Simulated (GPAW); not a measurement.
# A Pd chain with a P atom bridging one bond: transmission at several levels

Aim: T(E), conductance and thermopower of a Pd chain with a P atom bridging one bond, and what cheaper settings cost in accuracy.

Method: GPAW LCAO, PAW setups; Landauer transmission from Green's functions with principal layers (ASE), zero bias, in GPAW 26.7.0.

**1. Starting point**

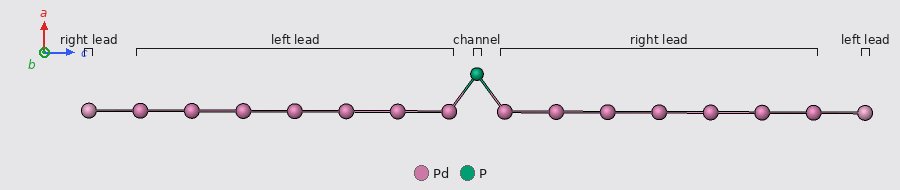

The cell as given, from the side, with the c axis across the page (palladium pink, phosphorus teal). Some periodic images of atoms are drawn too.

The cell holds 15 atoms: 14 Pd and 1 P. Cell: a = 9.000 Å, b = 9.000 Å, c = 35.200 Å, α = 90.0°, β = 90.0°, γ = 90.0°. Regions: left lead, 7 atoms (7 Pd); channel, 1 atom (1 P); right lead, 7 atoms (7 Pd). Vacuum lies along a and b. The structure is stacked along c, and the current runs across the ab planes.

Structure file:

```cif
data_structure
_symmetry_space_group_name_H-M 'P 1'
_symmetry_Int_Tables_number 1
_cell_length_a 9.0000
_cell_length_b 9.0000
_cell_length_c 35.2000
_cell_angle_alpha 90.000
_cell_angle_beta 90.000
_cell_angle_gamma 90.000
_cell_volume 2851.20
loop_
_atom_site_label
_atom_site_type_symbol
_atom_site_fract_x
_atom_site_fract_y
_atom_site_fract_z
_atom_site_occupancy
Pd1 Pd 0.50000 0.50000 0.03551 1
Pd2 Pd 0.50000 0.50000 0.10653 1
Pd3 Pd 0.50000 0.50000 0.17756 1
Pd4 Pd 0.50000 0.50000 0.24858 1
Pd5 Pd 0.50000 0.50000 0.31960 1
Pd6 Pd 0.50000 0.50000 0.39062 1
Pd7 Pd 0.50000 0.50000 0.46165 1
P8 P 0.70265 0.50000 0.50000 1
Pd9 Pd 0.50000 0.50000 0.53835 1
Pd10 Pd 0.50000 0.50000 0.60938 1
Pd11 Pd 0.50000 0.50000 0.68040 1
Pd12 Pd 0.50000 0.50000 0.75142 1
Pd13 Pd 0.50000 0.50000 0.82244 1
Pd14 Pd 0.50000 0.50000 0.89347 1
Pd15 Pd 0.50000 0.50000 0.96449 1
```

**2. Double-zeta polarised basis**

The script solves lead and junction separately, takes H and S in the orbital basis, and joins semi-infinite leads through their self-energies; the dzp basis is the working standard.

Input file run.py:

```python
import json
import numpy as np
from ase import Atoms
from ase.transport.calculators import TransportCalculator
from gpaw import GPAW, FermiDirac
from gpaw.lcao.tools import get_lcao_hamiltonian
from scipy.linalg import eigh

# The junction with lead layers at both ends, along the third cell vector
device = Atoms(
    ['Pd', 'Pd', 'Pd', 'Pd', 'Pd', 'Pd', 'Pd', 'P', 'Pd', 'Pd', 'Pd', 'Pd', 'Pd', 'Pd', 'Pd'],
    positions=[
        [4.50000, 4.50000, 1.25000],
        [4.50000, 4.50000, 3.75000],
        [4.50000, 4.50000, 6.25000],
        [4.50000, 4.50000, 8.75000],
        [4.50000, 4.50000, 11.25000],
        [4.50000, 4.50000, 13.75000],
        [4.50000, 4.50000, 16.25000],
        [6.32382, 4.50000, 17.60000],
        [4.50000, 4.50000, 18.95000],
        [4.50000, 4.50000, 21.45000],
        [4.50000, 4.50000, 23.95000],
        [4.50000, 4.50000, 26.45000],
        [4.50000, 4.50000, 28.95000],
        [4.50000, 4.50000, 31.45000],
        [4.50000, 4.50000, 33.95000]],
    cell=[[9.0, 0.0, 0.0], [0.0, 9.0, 0.0], [0.0, 0.0, 35.2]],
    pbc=True)

# One principal layer of the lead: the first 5 atoms of the device
lead = Atoms(
    ['Pd', 'Pd', 'Pd', 'Pd', 'Pd'],
    positions=[
        [4.50000, 4.50000, 1.25000],
        [4.50000, 4.50000, 3.75000],
        [4.50000, 4.50000, 6.25000],
        [4.50000, 4.50000, 8.75000],
        [4.50000, 4.50000, 11.25000]],
    cell=[[9.0, 0.0, 0.0], [0.0, 9.0, 0.0], [0.0, 0.0, 12.5]],
    pbc=True)

settings = dict(mode='lcao', basis='dzp', xc='PBE', h=0.2,
                occupations=FermiDirac(0.1), maxiter=250,
                mixer=dict(beta=0.1, nmaxold=8, weight=100.0),
                convergence=dict(density=0.0001))
energies = np.arange(-2, 2 + 1e-9, 0.05)
eta = 0.0001
n1, n2 = 1, 1
# k and -k transmit alike, so half of the mesh across the current serves
mesh = [(i, j) for i in range(n1) for j in range(n2) if (i, j) <= (-i % n1, -j % n2)]
weights = np.array([1 if (i, j) == (-i % n1, -j % n2) else 2 for i, j in mesh]) / (n1 * n2)


def ground_state(atoms, size, txt):
    atoms.calc = GPAW(kpts={'size': size, 'gamma': True}, symmetry={'tolerance': 1e-3}, txt=txt, **settings)
    atoms.get_potential_energy()
    return atoms.calc.get_fermi_level()


def blocks(atoms, fermi, points, nz, cells):
    """H - E_F S and S between cell 0 and the cells above it, at each point across the current."""
    kz = np.arange(nz) / nz
    calc = atoms.calc.fixed_density(kpts=[(*k, z) for k in points for z in kz], symmetry='off', txt=None)
    H, S = get_lcao_hamiltonian(calc)
    H = (H - fermi * S).reshape(len(H), len(points), nz, *S.shape[1:])
    S = S.reshape(H.shape[1:])
    phases = [np.exp(-2j * np.pi * kz * R) / nz for R in cells]
    return [(np.einsum('skzij,z->ksij', H, p), np.einsum('kzij,z->kij', S, p)) for p in phases]


def pair(a, b):
    return np.block([[a, b], [b.T.conj(), a]])


def count_channels(h, s, cells, nk=240):
    """Half the number of times that the lead's bands cross each energy, unfolded to its shortest repeat."""
    b = len(h) // cells
    bands = []
    for k in (np.arange(nk + 1) + 0.5) / nk:
        hk, sk = h[:b, :b].copy(), s[:b, :b].copy()
        for R in range(1, cells):
            phase, block = np.exp(2j * np.pi * k * R), slice(R * b, (R + 1) * b)
            hk += h[:b, block] * phase + (h[:b, block] * phase).T.conj()
            sk += s[:b, block] * phase + (s[:b, block] * phase).T.conj()
        bands.append(eigh(hk, sk, eigvals_only=True))
    below = np.array(bands)[:, :, None] < energies
    return (below[1:] != below[:-1]).sum((0, 1)) / 2


fermi_lead = ground_state(lead, (1, 1, 9), 'lead.txt')
fermi_device = ground_state(device, (1, 1, 2), 'device.txt')
T, channels, eigen, tail, misfit, shifts = [], [], [], 0.0, 0.0, []
for first in range(0, len(mesh), 493):
    points = [(i / n1, j / n2) for i, j in mesh[first:first + 493]]
    (H0k, S0k), (H1k, S1k), (H2k, _) = blocks(lead, fermi_lead, points, 5, range(3))
    [(Hk, Sk)] = blocks(device, fermi_device, points, 2, [0])
    tail = max(tail, abs(H2k).max())
    for H0, S0, H1, S1, H, S in zip(H0k, S0k, H1k, S1k, Hk, Sk):
        n = len(S0)
        # Shift the lead onto the potential of the device's first layer
        shift = ((H[:, 0, 0] - H0[:, 0, 0]) / S0[0, 0]).real.mean()
        shifts.append(shift)
        misfit = max(misfit, abs(H[:, :n, :n] - H0 - shift * S0).max())
        Tk, Ck, Ek = [], [], []
        for s in range(len(H)):
            t = s % len(H0)  # a lead without moments serves both spins
            h1, s1 = pair(H0[t] + shift * S0, H1[t] + shift * S1), pair(S0, S1)
            leads = dict(h1=h1, s1=s1, energies=energies, eta=eta, eta1=eta, eta2=eta)
            calc = TransportCalculator(h=H[s], s=S, eigenchannels=3, **leads)
            Tk.append(calc.get_transmission())
            Ek.append(np.sort(calc.eigenchannels_ne, axis=0)[::-1])
            Ck.append(count_channels(h1, s1, 10))
        T.append(Tk)
        channels.append(Ck)
        eigen.append(Ek)
T, channels = np.array(T), np.array(channels)
mean, open_channels = np.einsum('kse,k->se', T, weights), np.einsum('kse,k->se', channels, weights)

print(f'basis functions: device {len(S)}, principal layer {n}')
print(f'Fermi level: lead {fermi_lead:.4f} eV, device {fermi_device:.4f} eV; lead shifted by {np.mean(shifts):.4f} eV')
print(f'largest coupling past the next layer {tail:.2e} eV, largest misfit of the first layer {misfit:.3f} eV')
print('  E-E_F (eV)   ' + 'T (one spin)  channels')
for e, t, c in zip(energies, mean.T, open_channels.T):
    print(f'{e:10.3f}  ', *[f'{x:11.4e}' for x in t], *[f'{x:9.4f}' for x in c])

kT = 8.617333e-5 * 500
fine = np.linspace(energies[0], energies[-1], 4001)
both = np.exp(np.interp(fine, energies, np.log(np.maximum(mean.sum(0) * 2 / len(mean), 1e-30))))
fermi = lambda mu: 1 / (1 + np.exp(np.clip((fine - mu) / kT, -200, 200)))
slope = fermi(0) * (1 - fermi(0)) / kT
G = np.trapezoid(both * slope, fine) / 2
seebeck = -np.trapezoid(both * slope * fine, fine) / (2 * G * 500) * 1e6
print(f'conductance at 500 K: {G:.5g} G0 a cell; thermopower {seebeck:.4g} uV/K')
bias = [0.1, 0.2, 0.5, 1.0, 1.5, 2.0]
current = [38.74 * np.trapezoid(both * (fermi(V / 2) - fermi(-V / 2)), fine) for V in bias]
for V, I in zip(bias, current):
    print(f'current from the zero-bias T(E) at {V} V: {I:.5g} uA')
zero = abs(energies).argmin()
json.dump(dict(energies=energies.tolist(), T=mean.tolist(), channels=open_channels.tolist(), G=G, seebeck=seebeck,
               bias=bias, current=current, tail=tail, misfit=misfit, shift=np.mean(shifts), n_device=len(S), n_lead=n,
               fermi=[fermi_lead, fermi_device], energy=device.get_potential_energy(),
               moments=device.get_magnetic_moments().tolist(), mesh=mesh, weights=weights.tolist(),
               T_k=T[:, :, zero].tolist(), eigen=np.array(eigen[0]).tolist()), open('result.json', 'w'))
```

Run with:

```bash
$ OMP_NUM_THREADS=1 OPENBLAS_NUM_THREADS=1 python run.py
```

Log:

```text
basis functions: device 391, principal layer 135
Fermi level: lead -4.0202 eV, device -3.9227 eV; lead shifted by -0.0014 eV
largest coupling past the next layer 1.07e-04 eV, largest misfit of the first layer 0.091 eV
  E-E_F (eV)   T (one spin)  channels
    -2.000    1.9819e+00    3.0000
    -1.950    1.9121e+00    3.0000
    -1.900    1.8494e+00    3.0000
    -1.850    1.7955e+00    3.0000
    -1.800    1.7379e+00    3.0000
    -1.750    1.6426e+00    3.0000
    -1.700    1.4277e+00    3.0000
    -1.650    1.1269e+00    3.0000
    -1.600    1.6424e+00    3.0000
    -1.550    2.3092e+00    3.0000
    -1.500    2.5882e+00    3.0000
    -1.450    2.6465e+00    3.0000
    -1.400    2.6333e+00    3.0000
    -1.350    2.6047e+00    3.0000
    -1.300    2.5767e+00    3.0000
    -1.250    2.5519e+00    3.0000
[...]
1.650    2.6576e-01    1.0000
     1.700    2.4385e-01    1.0000
     1.750    2.2417e-01    1.0000
     1.800    2.0685e-01    1.0000
     1.850    1.9198e-01    1.0000
     1.900    1.7961e-01    1.0000
     1.950    1.6976e-01    1.0000
     2.000    1.6241e-01    1.0000
conductance at 500 K: 1.7371 G0 a cell; thermopower 21.99 uV/K
current from the zero-bias T(E) at 0.1 V: 13.377 uA
current from the zero-bias T(E) at 0.2 V: 26.325 uA
current from the zero-bias T(E) at 0.5 V: 62.331 uA
current from the zero-bias T(E) at 1.0 V: 118.13 uA
current from the zero-bias T(E) at 1.5 V: 168.82 uA
current from the zero-bias T(E) at 2.0 V: 224.07 uA
```

The job ended after 8 min (1 thread of Arm Neoverse N1, shared host; peak memory 1.5 GiB).

This step gave:

| Item | Value |
| --- | --- |
| conductance | 1.737 G₀ |
| largest coupling past the next principal layer | 1.07e-4 eV |
| largest misfit of the first principal layer | 0.09148 eV |
| shift that aligns the lead | -0.001448 eV |
| basis functions of the junction | 391 |
| basis functions of a principal layer | 135 |
| transmission at the Fermi level (one spin) | 1.841 |
| open channels of the lead at the Fermi level (one spin) | 4 |

One spin. Table of transmission, zone mean by energy, zero at the Fermi level:

| energy (eV) | transmission, zone mean |
| --- | --- |
| -2.0000 | 1.98 |
| -1.7500 | 1.64 |
| -1.5000 | 2.59 |
| -1.4500 | 2.65 |
| -1.2500 | 2.55 |
| -1.0000 | 2.31 |
| -0.7500 | 2.11 |
| -0.5000 | 1.79 |
| -0.3000 | 2.03 |
| -0.2500 | 2.02 |
| 0.0000 | 1.84 |
| 0.2500 | 0.995 |
| 0.5000 | 0.832 |
| 0.7500 | 0.712 |
| 1.0000 | 0.614 |
| 1.2500 | 0.487 |
| 1.5000 | 0.343 |
| 1.7500 | 0.224 |
| 2.0000 | 0.162 |

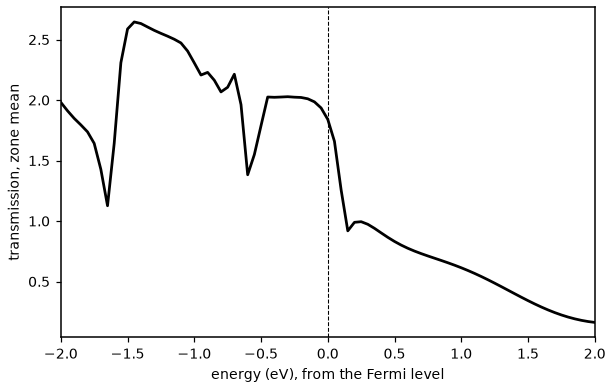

Transmission, zone mean against energy.

Crossings of the lead's bands, unfolded to its shortest repeat. The open channels, zone mean by energy, zero at the Fermi level:

| energy (eV) | open channels, zone mean |
| --- | --- |
| -2.000 | 3 |
| -1.800 | 3 |
| -1.600 | 3 |
| -1.400 | 3 |
| -1.200 | 3 |
| -1.000 | 5 |
| -0.800 | 5 |
| -0.600 | 5 |
| -0.400 | 4 |
| -0.200 | 4 |
| 0.000 | 4 |
| 0.200 | 1 |
| 0.400 | 1 |
| 0.600 | 1 |
| 0.800 | 1 |
| 1.000 | 1 |
| 1.200 | 1 |
| 1.400 | 1 |
| 1.600 | 1 |
| 1.800 | 1 |
| 2.000 | 1 |

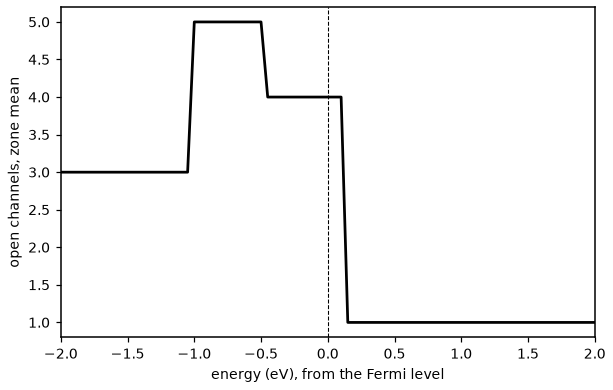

Open channels, zone mean, plotted against energy.

Not self-consistent under bias; the bias window is split evenly. Table of current through one cell, from the zero-bias transmission by bias:

| bias (V) | current through one cell, from the zero-bias transmission (μA) |
| --- | --- |
| 0.100 | 13.4 |
| 0.200 | 26.3 |
| 0.500 | 62.3 |
| 1.000 | 118 |
| 1.500 | 169 |
| 2.000 | 224 |

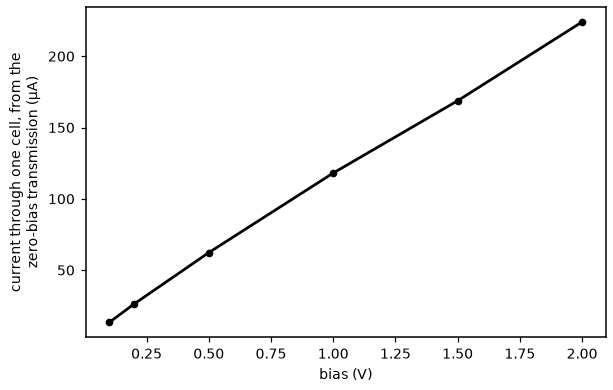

Current through one cell, from the zero-bias transmission against bias.

Table of transmission of the three most open eigenchannels by energy, zero at the Fermi level:

| energy (eV) | channel 1 | channel 2 | channel 3 |
| --- | --- | --- | --- |
| -2.000 | 0.964 | 0.839 | 0.178 |
| -1.800 | 0.943 | 0.780 | 0.0147 |
| -1.600 | 0.936 | 0.475 | 0.231 |
| -1.400 | 0.958 | 0.951 | 0.725 |
| -1.200 | 0.921 | 0.863 | 0.745 |
| -1.000 | 0.849 | 0.834 | 0.618 |
| -0.800 | 0.846 | 0.799 | 0.285 |
| -0.600 | 0.732 | 0.553 | 0.0901 |
| -0.400 | 0.987 | 0.721 | 0.305 |
| -0.200 | 0.994 | 0.755 | 0.263 |
| 0.000 | 0.987 | 0.682 | 0.166 |
| 0.200 | 0.990 | 1.5e-5 | 4.0e-10 |
| 0.400 | 0.903 | 1.5e-5 | 1.2e-11 |
| 0.600 | 0.775 | 1.6e-5 | 1.2e-11 |
| 0.800 | 0.693 | 1.6e-5 | 1.2e-11 |
| 1.000 | 0.614 | 1.7e-5 | 1.2e-11 |
| 1.200 | 0.515 | 1.8e-5 | 1.2e-11 |
| 1.400 | 0.400 | 1.8e-5 | 1.2e-11 |
| 1.600 | 0.290 | 1.9e-5 | 1.2e-11 |
| 1.800 | 0.207 | 2.0e-5 | 1.2e-11 |
| 2.000 | 0.162 | 2.1e-5 | 1.2e-11 |

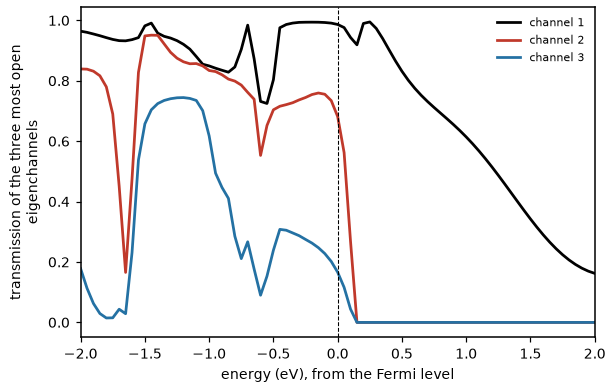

Transmission of the three most open eigenchannels against energy.

Couplings past the next layer reach 1.1e-4 eV, small enough to drop; the matrix elements of the cell's first layer differ from the bulk lead's by up to 0.091 eV. That layer keeps its own values in the calculation, and only beyond it is the lead taken as perfect. The Fermi levels of lead and junction count from different zeros of potential, one for each periodic cell; with both set to zero, the small remaining shift is what aligns them. By hand: G = 1.737 × 77.48 μS = 135 μS, a resistance of 7.43 kΩ; at 0.1 V a linear junction would pass 13.5 μA, and the integral over the bias window gives 13.4 μA.

**3. GPAW, szp: basis = "szp(dzp)"**

The second zeta is dropped, the polarisation orbitals stay.

run.py, as its differences from that of step 2:

```diff
@@ -42,3 +42,3 @@
 
-settings = dict(mode='lcao', basis='dzp', xc='PBE', h=0.2,
+settings = dict(mode='lcao', basis='szp(dzp)', xc='PBE', h=0.2,
                 occupations=FermiDirac(0.1), maxiter=250,
```

Log:

```text
basis functions: device 219, principal layer 75
Fermi level: lead -4.1832 eV, device -4.1196 eV; lead shifted by -0.0003 eV
largest coupling past the next layer 1.09e-04 eV, largest misfit of the first layer 0.098 eV
  E-E_F (eV)   T (one spin)  [channel counts left out]
    -2.000    1.8169e+00
    -1.950    1.7395e+00
    -1.900    1.6529e+00
    -1.850    1.5115e+00
    -1.800    1.3109e+00
    -1.750    1.7606e+00
    -1.700    2.3630e+00
    -1.650    2.5849e+00
    -1.600    2.6284e+00
    -1.550    2.6090e+00
    -1.500    2.5688e+00
    -1.450    2.5223e+00
    -1.400    2.4738e+00
    -1.350    2.4235e+00
    -1.300    2.3693e+00
    -1.250    2.3066e+00
[...]
1.650    2.3562e-01
     1.700    2.2061e-01
     1.750    2.0656e-01
     1.800    1.9360e-01
     1.850    1.8178e-01
     1.900    1.7120e-01
     1.950    1.6190e-01
     2.000    1.5392e-01
conductance at 500 K: 1.284 G0 a cell; thermopower 30.25 uV/K
current from the zero-bias T(E) at 0.1 V: 9.9576 uA
current from the zero-bias T(E) at 0.2 V: 19.979 uA
current from the zero-bias T(E) at 0.5 V: 49.996 uA
current from the zero-bias T(E) at 1.0 V: 92.243 uA
current from the zero-bias T(E) at 1.5 V: 133.25 uA
current from the zero-bias T(E) at 2.0 V: 175.73 uA
```

The job ended after 4.4 min (1 thread; peak memory 1.4 GiB).

This step gave:

```yaml
conductance: 1.284 G₀
largest_coupling_past_the_next_principal_layer: 1.09e-4 eV
largest_misfit_of_the_first_principal_layer: 0.09782 eV
shift_that_aligns_the_lead: -2.68e-4 eV
basis_functions_of_the_junction: 219
basis_functions_of_a_principal_layer: 75
transmission_at_the_fermi_level_one_spin: 1.348
```

One spin. The transmission, zone mean by energy, zero at the Fermi level:

| energy (eV) | transmission, zone mean |
| --- | --- |
| -2.000 | 1.82 |
| -1.800 | 1.31 |
| -1.600 | 2.63 |
| -1.400 | 2.47 |
| -1.200 | 2.23 |
| -1.000 | 1.90 |
| -0.800 | 1.61 |
| -0.600 | 1.44 |
| -0.550 | 1.80 |
| -0.400 | 1.19 |
| -0.200 | 1.72 |
| 0.000 | 1.35 |
| 0.200 | 0.955 |
| 0.400 | 0.733 |
| 0.600 | 0.591 |
| 0.800 | 0.513 |
| 1.000 | 0.453 |
| 1.200 | 0.390 |
| 1.400 | 0.320 |
| 1.600 | 0.252 |
| 1.800 | 0.194 |
| 2.000 | 0.154 |

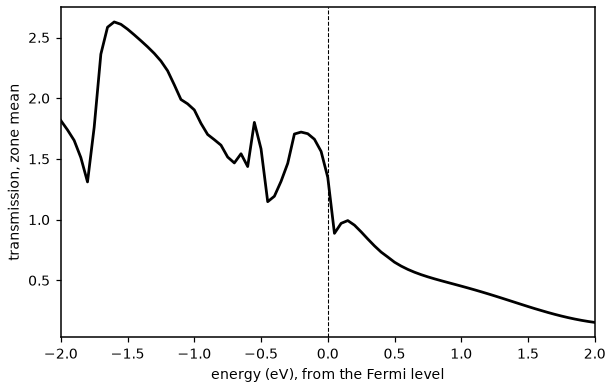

Transmission, zone mean, plotted against energy.

Not self-consistent under bias; the bias window is split evenly. Current through one cell, from the zero-bias transmission against bias:

| bias (V) | current through one cell, from the zero-bias transmission (μA) |
| --- | --- |
| 0.100 | 9.96 |
| 0.200 | 20.0 |
| 0.500 | 50.0 |
| 1.000 | 92.2 |
| 1.500 | 133 |
| 2.000 | 176 |

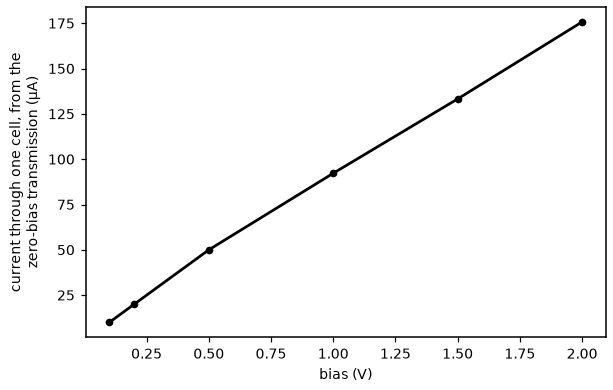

Current through one cell, from the zero-bias transmission against bias.

The transmission of the three most open eigenchannels by energy, zero at the Fermi level:

| energy (eV) | channel 1 | channel 2 | channel 3 |
| --- | --- | --- | --- |
| -2.000 | 0.914 | 0.773 | 0.130 |
| -1.800 | 0.892 | 0.361 | 0.0579 |
| -1.600 | 0.992 | 0.943 | 0.693 |
| -1.400 | 0.922 | 0.874 | 0.678 |
| -1.200 | 0.811 | 0.810 | 0.606 |
| -1.000 | 0.742 | 0.714 | 0.378 |
| -0.800 | 0.667 | 0.640 | 0.171 |
| -0.600 | 0.744 | 0.589 | 0.105 |
| -0.400 | 0.615 | 0.561 | 0.0175 |
| -0.200 | 0.985 | 0.573 | 0.156 |
| 0.000 | 0.962 | 0.321 | 0.0592 |
| 0.200 | 0.955 | 3.0e-6 | 1.6e-11 |
| 0.400 | 0.733 | 3.1e-6 | 0 |
| 0.600 | 0.591 | 3.2e-6 | 0 |
| 0.800 | 0.513 | 3.3e-6 | 0 |
| 1.000 | 0.453 | 3.4e-6 | 0 |
| 1.200 | 0.390 | 3.5e-6 | 0 |
| 1.400 | 0.320 | 3.6e-6 | 0 |
| 1.600 | 0.252 | 3.7e-6 | 0 |
| 1.800 | 0.194 | 3.8e-6 | 0 |
| 2.000 | 0.154 | 4.0e-6 | 0 |

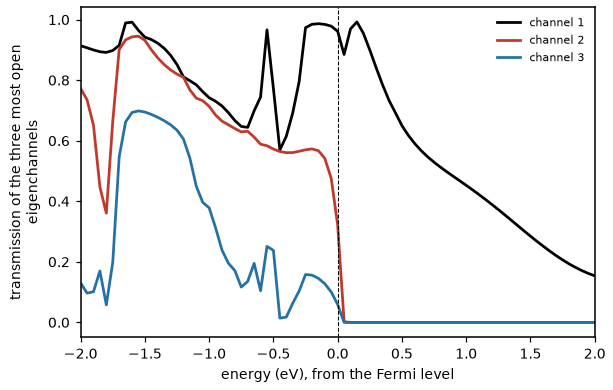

Transmission of the three most open eigenchannels, plotted against energy.

The conductance, 1.28 G₀, lies 26 % below that of the dzp run.

(Part 1 of 3 ends here.)

[Logs are printed without paths, hosts, clocks, repeated set-up lines and the standing remarks that a program may print on its own settings, such as how far it seeks lower states.]

[Hosts, paths, dates, database ids (printed as entryN), source tags and the programs' standing remarks are cut or masked in the printed files.]
